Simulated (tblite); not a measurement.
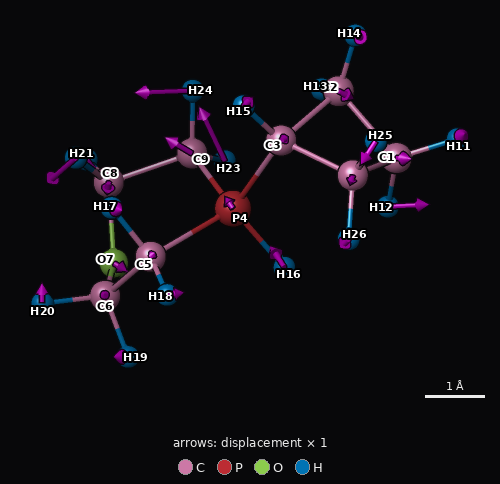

A relaxation of C8H16OP (charge +1). The starting structure is drawn; purple arrows show the displacements, at their true length. The two geometries are superimposed by the best rigid fit.

Style: ball-and-stick. Shown from a free direction.

These are results of GFN2-xTB geometry optimisation, gas phase (tblite), not measurements. 

### Which element moves most?

Hydrogen: up to 1.16 Å, against 0.62 Å for carbon.

### What happened in the run?

After 115 geometry steps the energy has fallen by 1.056 eV. The atom that moves furthest after the best rigid fit is an H atom (1.16 Å). By element the largest moves are H 1.16 Å, C 0.62 Å, O 0.31 Å, P 0.28 Å. Near-neighbour distances that change, for instance: O–P 2.724 → 2.491 Å, C–C 1.503 → 1.547 Å, C–O 1.371 → 1.413 Å, H–P 1.415 → 1.376 Å. Among the angles between lasting bonds that change: O–C–H 114.8° → 105.6°, C–C–H 103.7° → 111.8°, C–C–H 105.0° → 112.9°. Groups turn about C–P by about 20°. The run took 1.8 s on 1 thread of Arm Neoverse N1 (shared host).
